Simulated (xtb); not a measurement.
# SiH3SCl (SMILES S[SiH2]Cl), step by step, part 3 of 3

xtb 6.7.1.

## Step 4: B2SiH8SCl−: a structure relaxation at GFN1-xTB (run 3)

xtb.inp

```
$chrg -1
$spin 0
$end
```

coord

```
$coord
     -2.336419585965     -2.199830181677     -0.288334412095  s
      0.783140300567      0.181413707964      0.520279396632  si
     -0.238445642405      3.890757117992      1.029560587219  cl
     -2.709451522966     -1.242305954329     -2.611563709710  h
      2.645087451161      0.148721446008     -1.562954683155  h
      1.856126794130     -0.778756135958      2.913050615633  h
      6.282167734183     -4.852986763390      3.020953977349  b
      6.161281953991     -7.917971359443      2.198696346002  b
      5.727022890552     -3.076965459683      1.710164348264  h
      6.945102555963     -4.129731883712      5.071949329451  h
      8.263016452539     -8.926140246931      2.458873838841  h
      4.727490051454     -9.092473940421      3.636513365185  h
      5.452672451779     -8.364419156386      0.010185623812  h
$end
```

Started as:

```
$ xtb --input xtb.inp -o tight --gfn 1 -- coord > coord.out
```

Output:

```text
* xtb version 6.7.1
   ID    Z sym.   atoms
    1   16 s      1
    2   14 si     2
    3   17 cl     3
    4    1 h      4-6, 9-13
    5    5 b      7, 8

           -------------------------------------------------
          |                Calculation Setup                |
           -------------------------------------------------

          program call               : xtb --input xtb.inp -o tight --gfn 1 -- coord
          coordinate file            : coord
          omp threads                :                     1

molecular fragmentation (1/2 indicates fragments):
1111112222222
# atoms in fragment 1/2:     6     7
 fragment masses (1/2) :       98.63       26.66
CMA distance (Bohr)    :  10.135
constraining FC (au)   :  0.0500

           -------------------------------------------------
          |                 G F N 1 - x T B                 |
           -------------------------------------------------

      * Hamiltonian:
        H0-scaling (s, p, d)           1.850000    2.250000    2.000000
        zeta-weighting                 0.000000
      * Dispersion:
        s8                             2.400000
        a1                             0.630000
        a2                             5.000000
        s9                             0.000000
      * Repulsion:
        kExp                           1.500000
        rExp                           1.000000
      * Coulomb:
        alpha                          2.000000
        third order                    atomic
        anisotropic                    false
      * Halogen bond correction:
        rad-scale                      1.300000
        damping                        0.440000

          ...................................................
          :                      SETUP                      :
          :.................................................:
          :  # basis functions                  54          :
          :  # atomic orbitals                  51          :
          :  # shells                           29          :
          :  # electrons                        32          :
          :  # halogen bonds                     1          :
          :  max. iterations                   250          :
          :  Hamiltonian                  GFN1-xTB          :
          :  restarted?                      false          :
          :  GBSA solvation                  false          :
          :  PC potential                    false          :
          :  electronic temp.          300.0000000     K    :
          :  accuracy                    1.0000000          :
          :  -> integral cutoff          0.2500000E+02      :
          :  -> integral neglect         0.1000000E-07      :
          :  -> SCF convergence          0.1000000E-05 Eh   :
          :  -> wf. convergence          0.2000000E-04 e    :
          :  Broyden damping             0.4000000          :
          :  net charge                         -1          :
          :  unpaired electrons                  0          :
          ...................................................

 iter      E             dE          RMSdq      gap      omega  full diag
   1    -17.2370446 -0.172370E+02  0.739E+00    3.43       0.0  T
   2    -17.2801169 -0.430723E-01  0.438E+00    4.08       1.0  T
   3    -17.2786611  0.145578E-02  0.108E+00    2.57       1.0  T
[... 7 lines of this table left out ...]
  11    -17.2872227 -0.262901E-10  0.416E-05    2.79     667.0  T

   *** convergence criteria satisfied after 11 iterations ***

         #    Occupation            Energy/Eh            Energy/eV
      -------------------------------------------------------------
         1        2.0000           -0.8171482             -22.2357
       ...           ...                  ...                  ...
        10        2.0000           -0.3396660              -9.2428
        11        2.0000           -0.3262922              -8.8789
        12        2.0000           -0.3045894              -8.2883
[... 8 lines of this table left out ...]
        21                         -0.0303010              -0.8245
       ...                                ...                  ...
        51                          1.4442459              39.2999
      -------------------------------------------------------------
                  HL-Gap            0.1024662 Eh            2.7882 eV
             Fermi-level           -0.1365089 Eh           -3.7146 eV

 SCC (total)                   0 d,  0 h,  0 min,  0.011 sec
 SCC setup                      ...        0 min,  0.000 sec (  0.774%)
 Dispersion                     ...        0 min,  0.000 sec (  0.339%)
 classical contributions        ...        0 min,  0.000 sec (  0.181%)
 integral evaluation            ...        0 min,  0.003 sec ( 23.876%)
 iterations                     ...        0 min,  0.003 sec ( 29.439%)
 molecular gradient             ...        0 min,  0.005 sec ( 44.401%)
 printout                       ...        0 min,  0.000 sec (  0.937%)

[... 3 lines left out ...]
         :: total energy             -17.185842513622 Eh    ::
[... 39 lines left out ...]
          :   grad. convergence          0.8000000E-03 Eh/α :
[... 43 lines left out ...]
 * total energy  :   -17.1886850 Eh     change       -0.2842466E-02 Eh
[... 33 lines left out ...]
 * total energy  :   -17.1903905 Eh     change       -0.5970919E-03 Eh
[... 33 lines left out ...]
 * total energy  :   -17.1920631 Eh     change       -0.9243752E-03 Eh
[... 35 lines left out ...]
 * total energy  :   -17.1959513 Eh     change       -0.2362700E-02 Eh
[... 33 lines left out ...]
 * total energy  :   -17.2017649 Eh     change       -0.3141736E-02 Eh
[... 33 lines left out ...]
 * total energy  :   -17.2047751 Eh     change       -0.3319674E-02 Eh
[... 33 lines left out ...]
 * total energy  :   -17.2062294 Eh     change       -0.1382957E-02 Eh
[... 35 lines left out ...]
 * total energy  :   -17.2076482 Eh     change       -0.9737850E-03 Eh
[... 33 lines left out ...]
 * total energy  :   -17.2090517 Eh     change       -0.8099505E-03 Eh
[... 35 lines left out ...]
 * total energy  :   -17.2099986 Eh     change       -0.6383591E-03 Eh
[... 46 lines left out ...]
 * total energy  :   -17.2106519 Eh     change       -0.2464914E-03 Eh
[... 37 lines left out ...]
 * total energy  :   -17.2112586 Eh     change       -0.1797471E-03 Eh
[... 37 lines left out ...]
 * total energy  :   -17.2115465 Eh     change       -0.1579987E-03 Eh
[... 37 lines left out ...]
 * total energy  :   -17.2117398 Eh     change       -0.6937555E-04 Eh
[... 35 lines left out ...]
 * total energy  :   -17.2118040 Eh     change       -0.2529858E-04 Eh
[... 36 lines left out ...]
 * total energy  :   -17.2118266 Eh     change       -0.2506659E-04 Eh
[... 35 lines left out ...]
 * total energy  :   -17.2118473 Eh     change       -0.1307834E-04 Eh
[... 35 lines left out ...]
 * total energy  :   -17.2119138 Eh     change       -0.4307761E-04 Eh
[... 35 lines left out ...]
 * total energy  :   -17.2119983 Eh     change       -0.4437789E-04 Eh
[... 37 lines left out ...]
 * total energy  :   -17.2120558 Eh     change       -0.1974057E-04 Eh
[... 36 lines left out ...]
 * total energy  :   -17.2121394 Eh     change       -0.2718473E-04 Eh
[... 46 lines left out ...]
 * total energy  :   -17.2121953 Eh     change       -0.1667301E-04 Eh
[... 35 lines left out ...]
 * total energy  :   -17.2122215 Eh     change       -0.2144067E-04 Eh
[... 36 lines left out ...]
 * total energy  :   -17.2122667 Eh     change       -0.2614751E-04 Eh
[... 36 lines left out ...]
 * total energy  :   -17.2123516 Eh     change       -0.4398013E-04 Eh
[... 35 lines left out ...]
 * total energy  :   -17.2124437 Eh     change       -0.3248033E-04 Eh
[... 35 lines left out ...]
 * total energy  :   -17.2124964 Eh     change       -0.2985893E-04 Eh
[... 35 lines left out ...]
 * total energy  :   -17.2125670 Eh     change       -0.3427591E-04 Eh
[... 35 lines left out ...]
 * total energy  :   -17.2126063 Eh     change       -0.5947702E-05 Eh
[... 35 lines left out ...]
 * total energy  :   -17.2126279 Eh     change       -0.6543074E-05 Eh
[... 35 lines left out ...]
 * total energy  :   -17.2126401 Eh     change       -0.6878367E-05 Eh
[... 34 lines left out ...]
 * total energy  :   -17.2126437 Eh     change       -0.1411375E-05 Eh
[... 33 lines left out ...]
 * total energy  :   -17.2126463 Eh     change       -0.1154514E-05 Eh
[... 32 lines left out ...]
   *** GEOMETRY OPTIMIZATION CONVERGED AFTER 67 ITERATIONS ***
[... 18 lines left out ...]
 final structure:
[... 63 lines left out ...]
          :  -> SCF convergence          0.1000000E-05 Eh   :
[... 11 lines left out ...]
   *** convergence criteria satisfied after 3 iterations ***
[... 16 lines left out ...]
 SCC (total)                   0 d,  0 h,  0 min,  0.009 sec
 SCC setup                      ...        0 min,  0.000 sec (  0.612%)
 Dispersion                     ...        0 min,  0.000 sec (  0.333%)
 classical contributions        ...        0 min,  0.000 sec (  0.142%)
 integral evaluation            ...        0 min,  0.003 sec ( 29.636%)
 iterations                     ...        0 min,  0.001 sec (  9.735%)
 molecular gradient             ...        0 min,  0.005 sec ( 58.606%)
 printout                       ...        0 min,  0.000 sec (  0.871%)

         :::::::::::::::::::::::::::::::::::::::::::::::::::::
         ::                     SUMMARY                     ::
         :::::::::::::::::::::::::::::::::::::::::::::::::::::
         :: total energy             -17.212647093654 Eh    ::
         :: gradient norm              0.000328713899 Eh/a0 ::
         :: HOMO-LUMO gap              3.948298809549 eV    ::
         ::.................................................::
         :: SCC energy               -17.319886758202 Eh    ::
         :: -> electrostatic           0.097557164426 Eh    ::
         :: repulsion energy           0.112549435226 Eh    ::
         :: dispersion energy         -0.005309770678 Eh    ::
         :: halogen bond corr.         0.000000000000 Eh    ::
         :: add. restraining           0.000000000000 Eh    ::
         :: total charge              -1.000000000000 e     ::
         :::::::::::::::::::::::::::::::::::::::::::::::::::::

           -------------------------------------------------
          |                Property Printout                |
           -------------------------------------------------

    * Orbital Energies and Occupations

         #    Occupation            Energy/Eh            Energy/eV
      -------------------------------------------------------------
         1        2.0000           -0.7462771             -20.3072
       ...           ...                  ...                  ...
         4        2.0000           -0.4007623             -10.9053
         5        2.0000           -0.3920592             -10.6685
         6        2.0000           -0.3584308              -9.7534
[... 20 lines of this table left out ...]
        27                          0.1032543               2.8097
       ...                                ...                  ...
        51                          1.6656595              45.3249
      -------------------------------------------------------------
                  HL-Gap            0.1450973 Eh            3.9483 eV
             Fermi-level           -0.1699113 Eh           -4.6235 eV

  Mulliken/CM5 charges         n(s)   n(p)   n(d)
     1s    -0.21750 -0.26347   1.884  4.343 -0.010
     2si    0.22498 -0.05331   1.138  1.749  0.888
     3cl   -0.39661 -0.37184   1.916  5.488 -0.007
[... 9 lines of this table left out ...]
    13h    -0.12021 -0.01908   1.120  0.000  0.000

Wiberg/Mayer (AO) data.
largest (>0.10) Wiberg bond orders for each atom

 ---------------------------------------------------------------------------
     #   Z sym  total        # sym  WBO       # sym  WBO       # sym  WBO
 ---------------------------------------------------------------------------
     1  16 s    2.317 --     2 si   1.313     4 h    0.938
     2  14 si   4.837 --     1 s    1.313     3 cl   0.952     6 h    0.933
                             5 h    0.930     9 h    0.432     7 b    0.193
[... 6 lines of this table left out ...]
     8   5 b    3.851 --     7 b    1.128    13 h    0.944    12 h    0.924
                            11 h    0.815
     9   1 h    1.015 --     7 b    0.549     2 si   0.432
    10   1 h    0.987 --     7 b    0.943
    11   1 h    1.000 --     8 b    0.815     7 b    0.177
    12   1 h    0.989 --     8 b    0.924
    13   1 h    0.987 --     8 b    0.944
 ---------------------------------------------------------------------------

Topologies differ in total number of bonds
Writing topology from bond orders to xtbtopo.mol

 dipole moment from electron density (au)
     X       Y       Z
  -4.0406   3.8988  -0.8712  total (Debye):   14.442

           -------------------------------------------------
          |                Geometry Summary                 |
           -------------------------------------------------

      molecular mass/u    :      125.2888058
   center of mass at/Å    :        0.9228388      -0.6532166       0.2069378
  moments of inertia/u·Å² :        0.1409291E+03   0.5433600E+03   0.6583230E+03
rotational constants/cm⁻¹ :        0.1196178E+00   0.3102479E-01   0.2560693E-01

 * 9 selected distances

     #   Z          #   Z                                           value/Å
     1  16 s        2  14 si                                      2.1031244 (max)
     1  16 s        4   1 h                                       1.3209044
     2  14 si       5   1 h                                       1.4454660
     2  14 si       6   1 h                                       1.4459505
     7   5 b        8   5 b                                       1.6044515
     7   5 b       10   1 h                                       1.2049427 (min)
     8   5 b       11   1 h                                       1.2344277
     8   5 b       12   1 h                                       1.2140656
     8   5 b       13   1 h                                       1.2087705

 * 5 distinct bonds (by element types)

   Z      Z             #   av. dist./Å        max./Å        min./Å
   1 H    5 B           4     1.2155516     1.2344277     1.2049427
   5 B    5 B           1     1.6044515     1.6044515     1.6044515
   1 H   14 Si          2     1.4457083     1.4459505     1.4454660
   1 H   16 S           1     1.3209044     1.3209044     1.3209044
  14 Si  16 S           1     2.1031244     2.1031244     2.1031244

optimized geometry written to: xtbopt.coord

           -------------------------------------------------
          | TOTAL ENERGY              -17.212647093654 Eh   |
          | GRADIENT NORM               0.000328713899 Eh/α |
          | HOMO-LUMO GAP               3.948298809549 eV   |
           -------------------------------------------------

------------------------------------------------------------------------
------------------------------------------------------------------------
 total:
 * wall-time:     0 d,  0 h,  0 min,  0.674 sec
 *  cpu-time:     0 d,  0 h,  0 min,  0.674 sec
 * ratio c/w:     1.000 speedup
 SCF:
 * wall-time:     0 d,  0 h,  0 min,  0.011 sec
 *  cpu-time:     0 d,  0 h,  0 min,  0.011 sec
 * ratio c/w:     1.000 speedup
 ANC optimizer:
 * wall-time:     0 d,  0 h,  0 min,  0.657 sec
 *  cpu-time:     0 d,  0 h,  0 min,  0.657 sec
 * ratio c/w:     1.000 speedup
```

Standard error:

```text
normal termination of xtb
```

Wall time 0.69 s (1 thread of Intel Xeon 6975P-C (Granite Rapids), shared host).

Step by step:

```tsv
step	energy from the first frame kept (eV)
0	0.0000
3	-0.1238
6	-0.2108
9	-0.4333
12	-0.5171
15	-0.5934
18	-0.6399
21	-0.6751
24	-0.6951
27	-0.7047
30	-0.7064
33	-0.7076
36	-0.7105
39	-0.7133
42	-0.7166
45	-0.7178
48	-0.7202
51	-0.7239
54	-0.7263
57	-0.7283
60	-0.7290
63	-0.7293
66	-0.7294
```

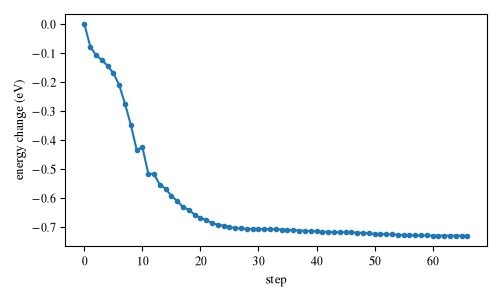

Energy along the run.

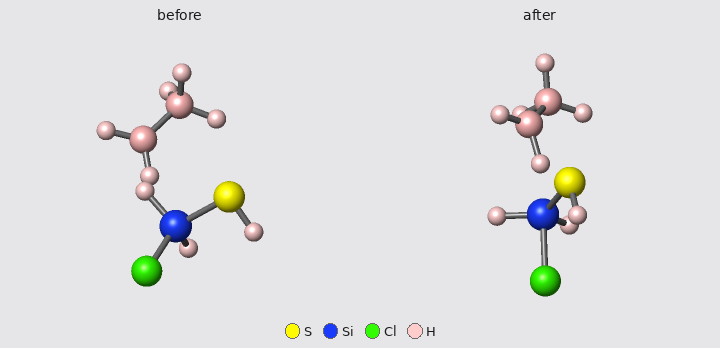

Before and after, at one scale.

After the run. Bond lengths: S1–Si2 2.103 Å, Si2–Cl3 2.215 Å, B7–B8 1.604 Å, S1–H4 1.321 Å, Si2–H5 1.445 Å, Si2–H6 1.446 Å, B7–H9 1.331 Å, B7–H10 1.205 Å, B8–H11 1.234 Å, B8–H12 1.214 Å, B8–H13 1.209 Å. Some angles: S1–Si2–Cl3 99.2°, S1–Si2–H5 120.0°, S1–Si2–H6 120.1°, Cl3–Si2–H5 92.6°, Cl3–Si2–H6 92.4°, Si2–S1–H4 100.3°, B7–B8–H11 97.7°, B7–B8–H12 112.9°, B7–B8–H13 118.1°, B8–B7–H9 121.4°.

## Step 5: Summary of results

This closing draws on all 3 parts.

| quantity | value |
| --- | --- |
| run 1, GFN1-xTB: total energy at the end | -11.54875 Eh |
| run 1, GFN1-xTB: dipole moment | 0.98 D |
| run 1, GFN1-xTB: HOMO energy | -11.58 eV |
| run 1, GFN1-xTB: LUMO energy | -4.95 eV |
| run 1, GFN1-xTB: HOMO–LUMO gap | 6.64 eV |
| run 1, GFN1-xTB: dispersion energy | -5.77 kJ/mol |
| [B2H5]−: total energy at the end | -5.63604 Eh |
| [B2H5]−: HOMO energy | -4.83 eV |
| [B2H5]−: LUMO energy | -0.94 eV |
| [B2H5]−: HOMO–LUMO gap | 3.89 eV |
| [B2H5]−: dispersion energy | -2.95 kJ/mol |
| B2SiH8SCl−: total energy at the end | -17.21265 Eh |
| B2SiH8SCl−: HOMO energy | -6.60 eV |
| B2SiH8SCl−: LUMO energy | -2.65 eV |
| B2SiH8SCl−: HOMO–LUMO gap | 3.95 eV |
| B2SiH8SCl−: dispersion energy | -13.94 kJ/mol |

What this shows: The optimisation (run 1, GFN1-xTB) took 16 steps and changed the energy by -0.070 eV. Mulliken charges (run 1, GFN1-xTB) run from -0.19 on S1 to +0.28 on Si2. The optimisation ([B2H5]−) took 6 steps and changed the energy by -0.027 eV. The optimisation (B2SiH8SCl−) took 67 steps and changed the energy by -0.729 eV.
